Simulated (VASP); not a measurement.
## LaS with and without spin-orbit coupling

What does spin-orbit coupling change in LaS, and what does it cost? All runs use LDA. Left out of this account: 1 further run (self-consistent run: a reference on another mesh). The start is a cell from a database of measured crystal structures.

Main program and level: VASP 6.6.1; LDA; plane waves and PAW (La, S), in the first sound run; inputs show where later runs differ.

**1. The structure**

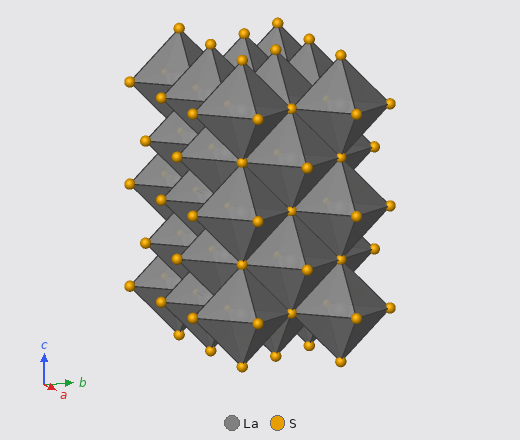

Start, viewed slightly off an axis; lanthanum grey, sulfur orange. 2×1×2 cells are drawn. This picture shows the conventional cell, with its axes. Some periodic images of atoms are drawn too.

As a file:

```
La S
1.0
     0.00000    2.92700    2.92700
     2.92700    0.00000    2.92700
     2.92700    2.92700    0.00000
La S
1 1
Direct
  0.00000 0.00000 0.00000
  0.50000 0.50000 0.50000
```

**2. Band structure (LDA)**

Levels along the symmetry lines show where the bands peak and cross; KPOINTS_OPT computes them in the converged potential. LDA, the lowest rung, knows the local density alone.

Input file INCAR:

```
SYSTEM = LaS
PREC = Accurate
ENCUT = 400
EDIFF = 1E-06
NELM = 100
ISMEAR = -1
SIGMA = 0.05
LREAL = .FALSE.
ALGO = Normal
GGA = CA
NBANDS = 20
LASPH = .TRUE.
LORBIT = 11
LWAVE = .FALSE.
LCHARG = .FALSE.
KPAR = 2
```

Input file POSCAR:

```
LaS
1.0
    0.0000000000      2.9270000000      2.9270000000
    2.9270000000      0.0000000000      2.9270000000
    2.9270000000      2.9270000000      0.0000000000
La S
1 1
Direct
    0.0000000000      0.0000000000      0.0000000000
    0.5000000000      0.5000000000      0.5000000000
```

Input file KPOINTS:

```
Automatic mesh
0
Gamma
10 10 10
0 0 0
```

Input file KPOINTS_OPT:

```
Line mode
16
Line-mode
Reciprocal
  0.00000000   0.00000000   0.00000000 GAMMA
  0.50000000   0.00000000   0.50000000 X

  0.50000000   0.00000000   0.50000000 X
  0.50000000   0.25000000   0.75000000 W

  0.50000000   0.25000000   0.75000000 W
  0.37500000   0.37500000   0.75000000 K

  0.37500000   0.37500000   0.75000000 K
  0.00000000   0.00000000   0.00000000 GAMMA

  0.00000000   0.00000000   0.00000000 GAMMA
  0.50000000   0.50000000   0.50000000 L

  0.50000000   0.50000000   0.50000000 L
  0.62500000   0.25000000   0.62500000 U

  0.62500000   0.25000000   0.62500000 U
  0.50000000   0.25000000   0.75000000 W

  0.50000000   0.25000000   0.75000000 W
  0.50000000   0.50000000   0.50000000 L

  0.50000000   0.50000000   0.50000000 L
  0.37500000   0.37500000   0.75000000 K

  0.62500000   0.25000000   0.62500000 U
  0.50000000   0.00000000   0.50000000 X
```

PAW data sets: La and S (LDA family, release 64).

Run with:

```bash
> mpirun -np 2 vasp_std
```

The log of the run:

```text
[banner, memory and clock lines left out]
running    2 mpi-ranks, on    1 nodes
 distrk:  each k-point on    1 cores,    2 groups
 distr:  one band on    1 cores,    1 groups

 POSCAR found type information on POSCAR LaS
 POSCAR found :  2 types and       2 ions
 LDA part: xc-table for (Slater(with rela. corr.)+CA(PZ))
 , standard interpolation
 POSCAR, INCAR and KPOINTS ok, starting setup
 FFT: planning ... GRIDC
 FFT: planning ... GRID_SOFT
 FFT: planning ... GRID
 WAVECAR not read
 entering main loop
       N       E                     dE             d eps       ncg     rms          rms(c)
DAV:   1     0.115821635464E+03    0.11582E+03   -0.50025E+03  2020   0.893E+02
DAV:   2    -0.348905109311E-01   -0.11586E+03   -0.96434E+02  2016   0.176E+02
DAV:   3    -0.139534831453E+02   -0.13919E+02   -0.13251E+02  2272   0.738E+01
DAV:   4    -0.149842368649E+02   -0.10308E+01   -0.10249E+01  3284   0.177E+01
DAV:   5    -0.149978786512E+02   -0.13642E-01   -0.13611E-01  2576   0.173E+00    0.491E+00
DAV:   6    -0.148158264444E+02    0.18205E+00   -0.30699E-01  2752   0.229E+00    0.342E+00
DAV:   7    -0.147915930964E+02    0.24233E-01   -0.65480E-02  2660   0.148E+00    0.152E+00
DAV:   8    -0.147883311140E+02    0.32620E-02   -0.59324E-03  3196   0.514E-01    0.202E-01
DAV:   9    -0.147881240504E+02    0.20706E-03   -0.11458E-03  2752   0.296E-01    0.774E-02
DAV:  10    -0.147881099399E+02    0.14110E-04   -0.15955E-04  3184   0.688E-02    0.376E-02
DAV:  11    -0.147881054669E+02    0.44730E-05   -0.20227E-05  2548   0.222E-02    0.110E-02
DAV:  12    -0.147881057096E+02   -0.24269E-06   -0.30747E-06  2716   0.103E-02
   1 F= -.14788106E+02 E0= -.14783341E+02  d E =-.953042E-02
 Start KPOINTS_OPT (optional k-point list driver)
k-point batch [1-47\160]
       N       E                     dE             ncg
DAV:   1     0.222159968313E+04   -0.18132E+05     2044
DAV:   2    -0.277051313590E+04   -0.49921E+04     2000
DAV:   3    -0.338869236837E+04   -0.61818E+03     2412
DAV:   4    -0.343108040033E+04   -0.42388E+02     3200
DAV:   5    -0.343207779819E+04   -0.99740E+00     2688
DAV:   6    -0.343212455340E+04   -0.46755E-01     3176
DAV:   7    -0.343212586082E+04   -0.13074E-02     2684
DAV:   8    -0.343212592437E+04   -0.63545E-04     2872
DAV:   9    -0.343212592622E+04   -0.18574E-05     1632
DAV:  10    -0.343212592640E+04   -0.18018E-06     1452
[...]
k-point batch [142-160\160]
       N       E                     dE             ncg
DAV:   1     0.135880604337E+05   -0.90945E+04      844
DAV:   2     0.116468597380E+05   -0.19412E+04      820
DAV:   3     0.114027454373E+05   -0.24411E+03      956
DAV:   4     0.113856760596E+05   -0.17069E+02     1268
DAV:   5     0.113852263083E+05   -0.44975E+00     1120
DAV:   6     0.113852080985E+05   -0.18210E-01     1296
DAV:   7     0.113852076098E+05   -0.48869E-03     1084
DAV:   8     0.113852075879E+05   -0.21907E-04     1156
DAV:   9     0.113852075875E+05   -0.40999E-06      608
```

Elapsed: 48 s, on 2 MPI ranks of Intel Xeon Platinum 8375C at 2.90GHz (Ice Lake), shared host; peak memory 0.33 GiB; 93 s of CPU time.

Lines that name or quote the potential files are left out of all logs, and their timing lines are given in words.

From OUTCAR (step 2):

```text
ion  position               nearest neighbor table
   1  0.000  0.000  0.000-   2 2.93   2 2.93   2 2.93   2 2.93   2 2.93   2 2.93
   2  0.500  0.500  0.500-   1 2.93   1 2.93   1 2.93   1 2.93   1 2.93   1 2.93

  LATTYP: Found a face centered cubic cell.
 ALAT       =     5.8540000000

 Subroutine GETGRP returns: Found 48 space group operations
 (whereof 48 operations were pure point group operations)

The static configuration has the point symmetry O_h .

 Found     47 irreducible k-points:

   k-points           NKPTS =     47   k-points in BZ     NKDIM =     47   number of bands    NBANDS=     20

   dimension x,y,z NGX =    28 NGY =   28 NGZ =   28
   dimension x,y,z NGXF=    56 NGYF=   56 NGZF=   56

   ENCUT  =  400.0 eV  29.40 Ry    5.42 a.u.   6.75  6.75  6.75*2*pi/ulx,y,z

   NELECT =      17.0000    total number of electrons

 k-points in reciprocal lattice and weights: Automatic mesh
   0.00000000  0.00000000  0.00000000       0.001
   0.10000000  0.00000000  0.00000000       0.008
   0.20000000  0.00000000  0.00000000       0.008
   0.30000000  0.00000000  0.00000000       0.008
   0.40000000  0.00000000  0.00000000       0.008
   0.50000000  0.00000000  0.00000000       0.004
   0.10000000  0.10000000  0.00000000       0.006
   0.20000000  0.10000000  0.00000000       0.024
   0.30000000  0.10000000  0.00000000       0.024
[...]
-0.30000000  0.40000000  0.20000000       0.024
  -0.30000000  0.50000000  0.20000000       0.012

 average (electrostatic) potential at core
       1 -95.6044       2 -84.1237

 E-fermi :   8.6878

 k-point     1 :       0.0000    0.0000    0.0000
  band No.  band energies     occupation
    ...
      4      -7.7637      2.00000
      5      -5.1002      2.00000
      6       5.4799      2.00000
      7       5.4799      2.00000
      8       5.4799      2.00000
      9       8.8647      0.05650
     10       8.8647      0.05650
     11       8.8647      0.05650
     12       9.8544      0.00000
     13       9.8544      0.00000
    ...

 k-point     2 :       0.1000    0.0000    0.0000
  band No.  band energies     occupation
    ...
      4      -7.7695      2.00000
      5      -4.9063      2.00000
      6       5.1330      2.00000
      7       5.2721      2.00000
      8       5.2721      2.00000
      9       8.8078      0.16622
     10       9.0055      0.00348
     11       9.0055      0.00348
     12      10.0521      0.00000
     13      10.0521      0.00000
    ...

 k-point     3 :       0.2000    0.0000    0.0000
  band No.  band energies     occupation
    ...
      4      -7.7845      2.00000
      5      -4.4718      2.00000
      6       4.3963      2.00000
      7       4.8256      2.00000
      8       4.8256      2.00000
      9       8.8269      0.11649
     10       9.3696      0.00000
     11       9.3696      0.00000
     12      10.2931      0.00000
     13      10.2931      0.00000
    ...

  Total       -1.2016066     -1.2016066     -1.2016066      0.0000000      0.0000000      0.0000000
  in kB      -38.3861648    -38.3861648    -38.3861648      0.0000000      0.0000000      0.0000000
  external PRESSURE =     -38.3861648 kB  Pullay stress =       0.0000000 kB

  energy-cutoff  :      400.00
  volume of cell :       50.15
      direct lattice vectors                 reciprocal lattice vectors
     0.000000000  2.927000000  2.927000000    -0.170823369  0.170823369  0.170823369
     2.927000000  0.000000000  2.927000000     0.170823369 -0.170823369  0.170823369
     2.927000000  2.927000000  0.000000000     0.170823369  0.170823369 -0.170823369

 POSITION                                       TOTAL-FORCE (eV/Angst)
 -----------------------------------------------------------------------------------
      0.00000      0.00000      0.00000        -0.000000     -0.000000     -0.000000
      2.92700      2.92700      2.92700         0.000000      0.000000      0.000000
 -----------------------------------------------------------------------------------
    total drift:                                0.000000      0.000000      0.000000

  FREE ENERGIE OF THE ION-ELECTRON SYSTEM (eV)
  ---------------------------------------------------
  free  energy   TOTEN  =       -14.7881057096 eV

  energy  without entropy=      -14.7785752940  energy(sigma->0) =      -14.78334050

 total charge
# of ion       s       p       d       f       tot
--------------------------------------------------
    1        2.021   5.638   0.741   0.193   8.592
    2        1.322   2.421   0.000   0.000   3.743
--------------------------------------------------
tot          3.343   8.059   0.741   0.193  12.336

[... 3 further parts left out ...]
```

This run has no spin polarisation. Its electron count is odd, so without a moment it is a metal by construction. Spin-orbit coupling is off here; with elements this heavy it splits and shifts levels by tenths of an eV or more. At this level the cell is under a tension of 3.8 GPa, so at these settings it is away from equilibrium.

This step gave:

```yaml
scf_cycles: 12
electrons: 17
bands: 20
irreducible_k_points: 47
symmetry_operations: 48
free_energy_toten: -14.79 eV
energy_at_zero_smearing: -14.78 eV
fermi_energy: 8.688 eV
pressure: -3.839 GPa
metallic: yes
```

Electronic bands along the path, in eV, zero at the Fermi level; # counts the bands kept:

```csv
point,#1,#2,#3,#4,#5,#6,#7
Γ,-3.21,-3.21,-3.21,0.18,0.18,0.18,1.17
X,-3.61,-3.25,-3.25,-1.89,1.58,1.59,1.71
W,-4.68,-3.70,-3.70,0.43,0.43,1.65,1.65
K,-4.39,-3.97,-3.70,-0.51,1.37,1.48,1.65
Γ,-3.21,-3.21,-3.21,0.18,0.18,0.18,1.17
L,-5.73,-4.70,-4.70,1.05,1.40,1.40,1.74
U,-4.39,-3.97,-3.70,-0.51,1.37,1.48,1.65
W,-4.68,-3.70,-3.70,0.43,0.43,1.65,1.65
L,-5.73,-4.70,-4.70,1.05,1.40,1.40,1.74
K,-4.39,-3.97,-3.70,-0.51,1.37,1.48,1.65
jump to U,-4.39,-3.97,-3.70,-0.51,1.37,1.48,1.65
X,-3.61,-3.25,-3.25,-1.89,1.58,1.59,1.71
```

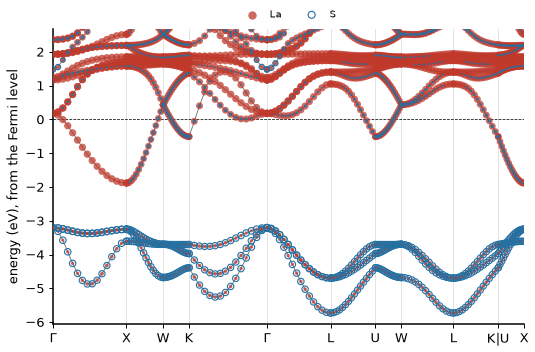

Electronic bands along the path; dots are coloured as in the legend, and their area grows with the weight.

There is no gap at this level.

**3. Bands along the symmetry lines (LDA + SOC)**

This step: LDA, spin-orbit coupling; plane waves and PAW (La, S) (VASP 6.6.1).

The mesh alone shows little of the dispersion and can miss band extrema, so KPOINTS_OPT adds a path through the symmetry points after the self-consistent cycle. Spin-orbit coupling needs spinors and the noncollinear program, where each band holds one electron.

Changes to INCAR since step 2:

```diff
@@ -10,4 +10,9 @@
 GGA = CA
-NBANDS = 20
+LNONCOLLINEAR = .TRUE.
+MAGMOM = 0 0 0 0 0 0
+NBANDS = 28
+GGA_COMPAT = .FALSE.
 LASPH = .TRUE.
+LSORBIT = .TRUE.
+LMAXMIX = 6
 LORBIT = 11
```

POSCAR is that of step 2.

KPOINTS is that of step 2.

KPOINTS_OPT is that of step 2.

Run with:

```bash
> mpirun -np 2 vasp_ncl
```

The log of the run:

```text
[... set-up lines as in an earlier step ...]
 entering main loop
       N       E                     dE             d eps       ncg     rms          rms(c)
DAV:   1     0.166372119588E+03    0.16637E+03   -0.51469E+03  2672   0.136E+03
DAV:   2     0.134816355127E+02   -0.15289E+03   -0.14365E+03  3512   0.264E+02
DAV:   3    -0.131974772738E+02   -0.26679E+02   -0.25302E+02  3968   0.139E+02
DAV:   4    -0.151448798250E+02   -0.19474E+01   -0.19157E+01  4752   0.342E+01
DAV:   5    -0.152808809349E+02   -0.13600E+00   -0.13441E+00  4568   0.939E+00    0.502E+00
DAV:   6    -0.151148957558E+02    0.16599E+00   -0.66411E-01  4772   0.473E+00    0.313E+00
DAV:   7    -0.150937465793E+02    0.21149E-01   -0.14694E-01  4720   0.305E+00    0.168E+00
DAV:   8    -0.150908618428E+02    0.28847E-02   -0.24706E-02  4952   0.135E+00    0.362E-01
DAV:   9    -0.150902157699E+02    0.64607E-03   -0.33375E-03  4464   0.533E-01    0.169E-01
DAV:  10    -0.150902020859E+02    0.13684E-04   -0.60893E-04  4984   0.214E-01    0.445E-02
DAV:  11    -0.150901899901E+02    0.12096E-04   -0.15934E-04  4696   0.687E-02    0.292E-02
DAV:  12    -0.150901913124E+02   -0.13223E-05   -0.15599E-05  4624   0.373E-02    0.114E-02
DAV:  13    -0.150901914761E+02   -0.16366E-06   -0.17085E-06  3776   0.137E-02
   1 F= -.15090191E+02 E0= -.15085410E+02  d E =-.956213E-02  mag=     0.0000    -0.0000     0.0000
 Start KPOINTS_OPT (optional k-point list driver)
k-point batch [1-47\160]
       N       E                     dE             ncg
DAV:   1     0.494325136499E+04   -0.14347E+05     2680
DAV:   2    -0.186700094354E+04   -0.68103E+04     3344
DAV:   3    -0.315221710161E+04   -0.12852E+04     4324
DAV:   4    -0.324951076129E+04   -0.97294E+02     4660
DAV:   5    -0.325650540474E+04   -0.69946E+01     4608
DAV:   6    -0.325767411300E+04   -0.11687E+01     4736
DAV:   7    -0.325774983248E+04   -0.75719E-01     4576
DAV:   8    -0.325775863824E+04   -0.88058E-02     4824
DAV:   9    -0.325775943347E+04   -0.79524E-03     4784
DAV:  10    -0.325775954017E+04   -0.10670E-03     4728
DAV:  11    -0.325775955079E+04   -0.10612E-04     3744
DAV:  12    -0.325775955213E+04   -0.13486E-05     3104
DAV:  13    -0.325775955250E+04   -0.36838E-06     3008
[...]
k-point batch [142-160\160]
       N       E                     dE             ncg
DAV:   1     0.146730353519E+05   -0.77465E+04     1080
DAV:   2     0.120079894586E+05   -0.26650E+04     1328
DAV:   3     0.114765674074E+05   -0.53142E+03     1772
DAV:   4     0.114345830558E+05   -0.41984E+02     1824
DAV:   5     0.114319127922E+05   -0.26703E+01     1832
DAV:   6     0.114314088606E+05   -0.50393E+00     1960
DAV:   7     0.114313855099E+05   -0.23351E-01     1824
DAV:   8     0.114313828617E+05   -0.26482E-02     1952
DAV:   9     0.114313826469E+05   -0.21484E-03     1928
DAV:  10     0.114313826167E+05   -0.30181E-04     1928
DAV:  11     0.114313826140E+05   -0.27371E-05     1520
DAV:  12     0.114313826137E+05   -0.23351E-06     1248
```

Wall time 4.9 min (2 MPI ranks); peak memory 0.57 GiB; 9.1 min of CPU time.

From OUTCAR (step 3):

```text
The static configuration has the point symmetry O_h .

 Found     47 irreducible k-points:

   k-points           NKPTS =     47   k-points in BZ     NKDIM =     47   number of bands    NBANDS=     28

   NELECT =      17.0000    total number of electrons

 E-fermi :   8.6852

 k-point     1 :       0.0000    0.0000    0.0000
  band No.  band energies     occupation
    ...
     12       5.3755      1.00000
     13       5.5322      1.00000
     14       5.5322      1.00000
     15       5.5322      1.00000
     16       5.5322      1.00000
     17       8.8296      0.05280
     18       8.8296      0.05280
     19       8.8296      0.05280
     20       8.8296      0.05280
     21       8.9184      0.00935
    ...

 k-point     2 :       0.1000    0.0000    0.0000
  band No.  band energies     occupation
    ...
     12       5.1008      1.00000
     13       5.2588      1.00000
     14       5.2588      1.00000
     15       5.3166      1.00000
     16       5.3166      1.00000
     17       8.7980      0.09497
     18       8.7980      0.09497
     19       8.9742      0.00308
     20       8.9742      0.00308
     21       9.0321      0.00097
    ...

  Total       -1.2053326     -1.2053326     -1.2053326     -0.0000000     -0.0000000      0.0000000
  in kB      -38.5051933    -38.5051933    -38.5051933     -0.0000000     -0.0000000      0.0000000
  external PRESSURE =     -38.5051933 kB  Pullay stress =       0.0000000 kB

 POSITION                                       TOTAL-FORCE (eV/Angst)
 -----------------------------------------------------------------------------------
      0.00000      0.00000      0.00000         0.000000      0.000000      0.000000
      2.92700      2.92700      2.92700        -0.000000     -0.000000     -0.000000
 -----------------------------------------------------------------------------------
    total drift:                                0.000000      0.000000      0.000000

  FREE ENERGIE OF THE ION-ELECTRON SYSTEM (eV)
  ---------------------------------------------------
  free  energy   TOTEN  =       -15.0901914761 eV

  energy  without entropy=      -15.0806293505  energy(sigma->0) =      -15.08541041

 Spin-Orbit-Coupling matrix elements
 Ion:    1  E_soc:     -0.6049211
 Ion:    2  E_soc:     -0.0026741

 total charge
# of ion       s       p       d       f       tot
--------------------------------------------------
    1        2.020   5.640   0.742   0.192   8.594
    2        1.322   2.421   0.000   0.000   3.743
--------------------------------------------------
tot          3.343   8.061   0.742   0.192  12.337

 magnetization (x)
# of ion       s       p       d       f       tot
--------------------------------------------------
    1        0.000   0.000  -0.000   0.000  -0.000
    2       -0.000   0.000   0.000   0.000  -0.000
--------------------------------------------------
tot         -0.000   0.000  -0.000   0.000  -0.000

 magnetization (y)
# of ion       s       p       d       f       tot
--------------------------------------------------
    1        0.000  -0.000   0.000   0.000   0.000
    2       -0.000   0.000   0.000   0.000   0.000
--------------------------------------------------
tot          0.000   0.000   0.000   0.000   0.000

 magnetization (z)
# of ion       s       p       d       f       tot
--------------------------------------------------
    1       -0.000   0.000   0.000   0.000   0.000
    2        0.000  -0.000   0.000   0.000  -0.000
--------------------------------------------------
tot         -0.000  -0.000   0.000   0.000   0.000

[... 7 parts as in an earlier step ...]

[... 5 further parts left out ...]
```

At this level the cell is under a tension of 3.9 GPa, so at these settings it is away from equilibrium.

Numbers from this step:

```
SCF cycles              : 13
bands                   : 28
free energy (TOTEN)     : -15.09 eV
energy at zero smearing : -15.09 eV
Fermi energy            : 8.685 eV
pressure                : -3.851 GPa
```

On-site spin-orbit energy by atom:

```csv
atom,on-site spin-orbit energy (eV)
La1,-0.605
S2,-0.003
```

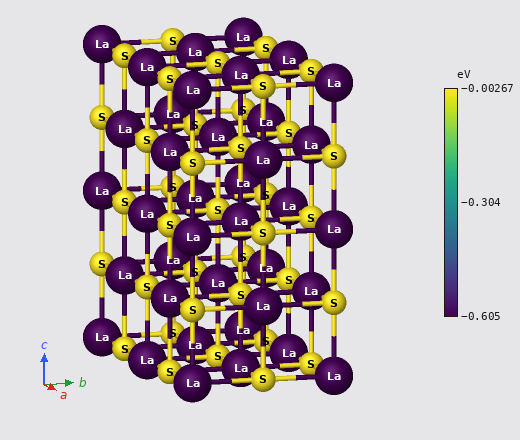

Atoms coloured by on-site spin-orbit energy. 2×1×2 conventional cells are drawn. Some periodic images of atoms are drawn too.

Electronic bands along the path, in eV, zero at the Fermi level; # counts the bands kept:

```csv
point,#7,#8,#9,#10,#11,#12,#13,#14
Γ,0.14,0.14,0.14,0.14,0.23,0.23,1.17,1.17
X,-1.89,-1.89,1.51,1.51,1.53,1.53,1.77,1.77
W,0.42,0.42,0.44,0.44,1.53,1.53,1.70,1.70
K,-0.51,-0.51,1.34,1.34,1.44,1.44,1.68,1.68
Γ,0.14,0.14,0.14,0.14,0.23,0.23,1.17,1.17
L,1.04,1.04,1.36,1.36,1.39,1.39,1.75,1.75
U,-0.51,-0.51,1.34,1.34,1.44,1.44,1.68,1.68
W,0.42,0.42,0.44,0.44,1.53,1.53,1.70,1.70
L,1.04,1.04,1.36,1.36,1.39,1.39,1.75,1.75
K,-0.51,-0.51,1.34,1.34,1.44,1.44,1.68,1.68
jump to U,-0.51,-0.51,1.34,1.34,1.44,1.44,1.68,1.68
X,-1.89,-1.89,1.51,1.51,1.53,1.53,1.77,1.77
```

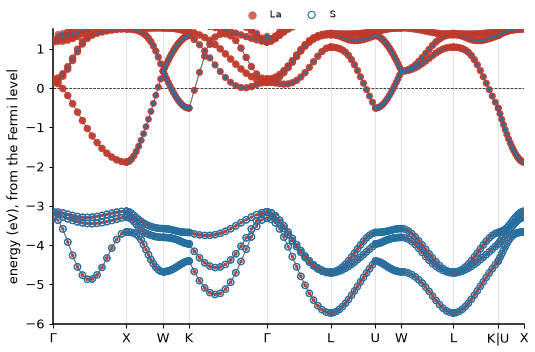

Electronic bands along the path; dots are coloured as in the legend, and their area grows with the weight.

There is no gap at this level. Without the coupling there was no gap either. The run took 6.1 times the core time, with 28 spinor bands against 20.

(Part 1 of 3 ends here.)

[Lines on the potential files, build, host, timing and source positions are cut from VASP's logs without a mark.]

[Logs are printed without paths, hosts, clocks, repeated set-up lines and the standing remarks that a program may print on its own settings, such as how far it seeks lower states.]

[Hosts, paths, dates, database ids (printed as entryN), source tags and the programs' standing remarks are cut or masked in the printed files.]

[A measured line is paired with the nearest computed mode of its activity, which favours agreement.]

[In band tables of VASP the shares of atoms and orbitals are scaled to a sum of 1 inside the atoms' spheres.]
